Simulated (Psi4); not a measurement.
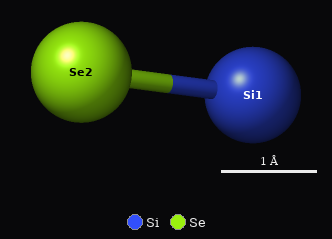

The structure (ball-and-stick view, seen at a tilt; atoms are numbered from 1 in the order of the input).

**Run report: SiSe, single-point calculation**

SiSe, SMILES [Si][Se], computed with M06-2X/def2-SVP, RKS (Psi4 1.11).

The geometry comes from this level: GFN2-xTB.

## Input (sesi.py)
```python
import psi4

psi4.set_memory(1600000000)
psi4.set_num_threads(1)
psi4.core.set_output_file('output.dat', False)

m = psi4.geometry("""
0 1
Si     0.000000     0.000000     0.000000
Se     0.000000     0.000000     2.124530
units angstrom
symmetry c1
""")

psi4.set_options({
    'basis': 'def2-SVP',
    'puream': True,
    'scf_type': 'direct',
    'dft_radial_points': 99,
    'dft_spherical_points': 590,
    'ints_tolerance': 0.0001,
    'maxiter': 60,
})

e_tot, wfn = psi4.energy("m06-2x", return_wfn=True)
print(f'm06-2x energy: {e_tot:.10f} Eh')
```

Command:
```bash
python sesi.py
```

## The program's output
```
=> Loading Basis Set <=

    Name: DEF2-SVP
    Role: ORBITAL
    Keyword: BASIS

         ---------------------------------------------------------
                                   SCF
                              RKS Reference
                        1 Threads,   1525 MiB Core
         ---------------------------------------------------------

  ==> Geometry <==

    Molecular point group: c1
    Full point group: C_inf_v

    Geometry (in Angstrom), charge = 0, multiplicity = 1:

       Center              X                  Y                   Z               Mass
    ------------   -----------------  -----------------  -----------------  -----------------
         SI           0.000000000000     0.000000000000    -1.573636311383    27.976926534650
         SE           0.000000000000     0.000000000000     0.550893688617    79.916521800000

  Running in c1 symmetry.

  Rotational constants: A = ************  B =      0.18023  C =      0.18023 [cm^-1]
  Rotational constants: A = ************  B =   5403.18653  C =   5403.18653 [MHz]
  Nuclear repulsion =  118.561918296715035

  Charge       = 0
  Multiplicity = 1
  Electrons    = 48
  Nalpha       = 24
  Nbeta        = 24

  ==> Algorithm <==

  SCF Algorithm Type is DIRECT.
  DIIS enabled.
  MOM disabled.
  Fractional occupation disabled.
  Guess Type is SAD.
  Energy threshold   = 1.00e-06
  Density threshold  = 1.00e-06
  Integral threshold = 1.00e-04

  ==> Primary Basis <==

  Basis Set: DEF2-SVP
    Blend: DEF2-SVP
    Number of shells: 20
    Number of basis functions: 50
    Number of Cartesian functions: 54
    Spherical Harmonics?: true
    Max angular momentum: 2

  ==> DFT Potential <==

   => LibXC <=

    Version 7.1.2

   => Composite Functional: M06-2X <=

    Deriv               =              1
    GGA                 =           TRUE
    Meta                =           TRUE

    Exchange Hybrid     =           TRUE
    MP2 Hybrid          =          FALSE

   => Exchange Functionals <=

    1.0000   XC_HYB_MGGA_X_M06_2X

   => Exact (HF) Exchange <=

    0.5400               HF

   => Correlation Functionals <=

    1.0000   XC_MGGA_C_M06_2X

   => LibXC Density Thresholds  <==

    XC_MGGA_C_M06_2X:  1.00E-12
    XC_HYB_MGGA_X_M06_2X:  1.00E-15

   => Molecular Quadrature <=

    Radial Scheme          =       TREUTLER
    Pruning Scheme         =           NONE
    Nuclear Scheme         =       TREUTLER

    Blocking Scheme        =         OCTREE
    BS radius alpha        =              1
    Pruning alpha          =              1
    Radial Points          =             99
    Spherical Points       =            590
    Total Points           =         106174
    Total Blocks           =            893
    Max Points             =            255
    Max Functions          =             49
    Weights Tolerance      =       1.00E-15

   => Loading Basis Set <=

    Name: (DEF2-SVP AUX)
    Role: JKFIT
    Keyword: DF_BASIS_SCF

  Starting with a DF guess...

  ==> Integral Setup <==

  DFHelper Memory: AOs need 0.009 GiB; user supplied 0.819 GiB.
  SCF_SUBTYPE=INCORE selected. In-core MEM_DF algorithm will be used.
  Using in-core AOs.

  ==> MemDFJK: Density-Fitted J/K Matrices <==

    J tasked:                   Yes
    K tasked:                   Yes
    wK tasked:                   No
    Memory [MiB]:               838
    Algorithm:                 Core
    Schwarz Cutoff:           1E-04
    Mask sparsity (%):       8.0800
    Fitting Condition:        1E-10

   => Auxiliary Basis Set <=

  Basis Set: (DEF2-SVP AUX)
    Blend: DEF2-UNIVERSAL-JKFIT
    Number of shells: 98
    Number of basis functions: 394
    Number of Cartesian functions: 526
    Spherical Harmonics?: true
    Max angular momentum: 5

  Cached 100.0% of DFT collocation blocks in 0.299 [GiB].

  Minimum eigenvalue in the overlap matrix is 1.7052944225E-02.
  Reciprocal condition number of the overlap matrix is 5.2325777728E-03.
    Using symmetric orthogonalization.

  ==> Pre-Iterations <==

  SCF Guess: Superposition of Atomic Densities via on-the-fly atomic UHF (no occupation information).

   -------------------------
    Irrep   Nso     Nmo
   -------------------------
     A         50      50
   -------------------------
    Total      50      50
   -------------------------

  ==> Iterations <==

                           Total Energy        Delta E     RMS |[F,P]|

   @DF-RKS iter SAD: -2687.63502182141428   -2.68764e+03   0.00000e+00
   @DF-RKS iter   1: -2689.90713103815460   -2.27211e+00   3.68769e-02 ADIIS/DIIS
   @DF-RKS iter   2: -2688.67942477663428    1.22771e+00   4.35737e-02 ADIIS/DIIS
   @DF-RKS iter   3: -2690.59543562716863   -1.91601e+00   7.07315e-03 ADIIS/DIIS
   @DF-RKS iter   4: -2690.64992968654769   -5.44941e-02   4.20178e-03 ADIIS/DIIS
   @DF-RKS iter   5: -2690.68461620525659   -3.46865e-02   3.80940e-04 ADIIS/DIIS
   @DF-RKS iter   6: -2690.68490857125198   -2.92366e-04   1.05095e-04 ADIIS/DIIS
   @DF-RKS iter   7: -2690.68493338125973   -2.48100e-05   9.31810e-06 DIIS
   @DF-RKS iter   8: -2690.68493359552622   -2.14266e-07   5.32456e-06 DIIS
   @DF-RKS iter   9: -2690.68493364917504   -5.36488e-08   1.11203e-06 DIIS
   @DF-RKS iter  10: -2690.68493365178028   -2.60525e-09   6.96389e-08 DIIS

  DF guess converged.

  ==> DirectJK: Integral-Direct J/K Matrices <==

    J tasked:                  Yes
    K tasked:                  Yes
    wK tasked:                  No
    Integrals threads:           1
    Screening Type:           CSAM
    Screening Cutoff:        1E-04
    Incremental Fock:           No

   @RKS iter  11: -2690.68471763276148   -2.69068e+03   2.83828e-05 DIIS
   @RKS iter  12: -2690.68471855535836   -9.22597e-07   3.32611e-06 DIIS
   @RKS iter  13: -2690.68471853465871    2.06996e-08   5.00356e-06 DIIS
   @RKS iter  14: -2690.68471858109342   -4.64347e-08   3.36789e-07 DIIS
  Energy and wave function converged.

  ==> Post-Iterations <==

   Electrons on quadrature grid:
      Ntotal   =   47.9999996092 ; deviation = -3.908e-07

    Orbital Energies [Eh]
    ---------------------

    Doubly Occupied:

       1A   -456.223035     2A    -67.064676     3A    -58.835880
       4A    -52.908107     5A    -52.908107     6A    -52.907961
       7A     -8.108649     8A     -6.045358     9A     -6.044656
      10A     -6.044656    11A     -5.606265    12A     -3.915067
      13A     -3.915067    14A     -3.912079    15A     -2.314240
      16A     -2.313427    17A     -2.313427    18A     -2.312878
      19A     -2.312877    20A     -0.756219    21A     -0.496002
      22A     -0.321799    23A     -0.317129    24A     -0.317129

    Virtual:

      25A     -0.064761    26A     -0.064761    27A      0.078768
      28A      0.168537    29A      0.338674    30A      0.371102
      31A      0.371102    32A      0.385011    33A      0.443433
      34A      0.443453    35A      0.451371    36A      0.451371
      37A      0.569133    38A      0.569138    39A      0.570515
      40A      0.599619    41A      0.599619    42A      0.773274
      43A      0.775503    44A      0.775503    45A      1.071841
      46A      3.189824    47A      3.189855    48A      3.248887
      49A      3.248887    50A      3.412123

    Final Occupation by Irrep:
              A
    DOCC [    24 ]
    NA   [    24 ]
    NB   [    24 ]

  @RKS Final Energy: -2690.68471858109342

   => Energetics <=

    Nuclear Repulsion Energy =            118.5619182967150351
    One-Electron Energy =               -3981.7827141870411651
    Two-Electron Energy =                1223.4981837287491544
    DFT Exchange-Correlation Energy =     -50.9621064195165872
    Empirical Dispersion Energy =           0.0000000000000000
    VV10 Nonlocal Energy =                  0.0000000000000000
    Total Energy =                      -2690.6847185810934207

Computation Completed

Properties will be evaluated at   0.000000,   0.000000,   0.000000 [a0]

Properties computed using the SCF density matrix

 Multipole Moments:

 ------------------------------------------------------------------------------------
     Multipole            Electronic (a.u.)      Nuclear  (a.u.)        Total (a.u.)
 ------------------------------------------------------------------------------------

 L = 1.  Multiply by 2.5417464519 to convert [e a0] to [Debye]
 Dipole X            :         -0.0000000            0.0000000           -0.0000000
 Dipole Y            :         -0.0000000            0.0000000           -0.0000000
 Dipole Z            :          5.5081859           -6.2370844           -0.7288985
 Magnitude           :                                                    0.7288985

 ------------------------------------------------------------------------------------

	total time  =          4 seconds =       0.07 minutes
```

## Standard output
```
m06-2x energy: -2690.6847185811 Eh
```

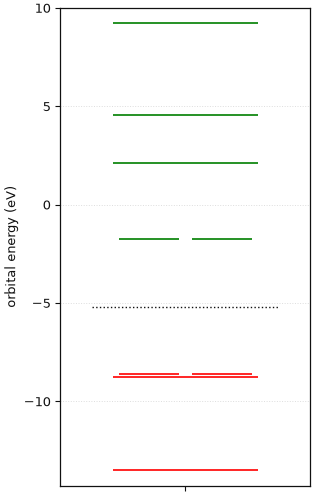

Orbital energies near the frontier; the dotted line parts filled from empty levels, and levels within 0.02 eV of each other stand side by side. Highest filled −8.63 eV, lowest empty −1.76 eV, 6.87 eV apart.

## Key numbers

- outcome: converged
- total energy: −2690.684719 hartree
- basis functions: 50
- HOMO: −8.63 eV
- LUMO: −1.76 eV
- dipole moment: 1.85 D
- hardware: 1 thread of AMD EPYC (Zen 4), 16 GiB of memory available, shared host
- wall time: 5.7 s
- peak memory: 0.53 GiB

## Remarks

These settings are looser than, or depart from, a standard set-up, so the numbers are not reference values for this system.
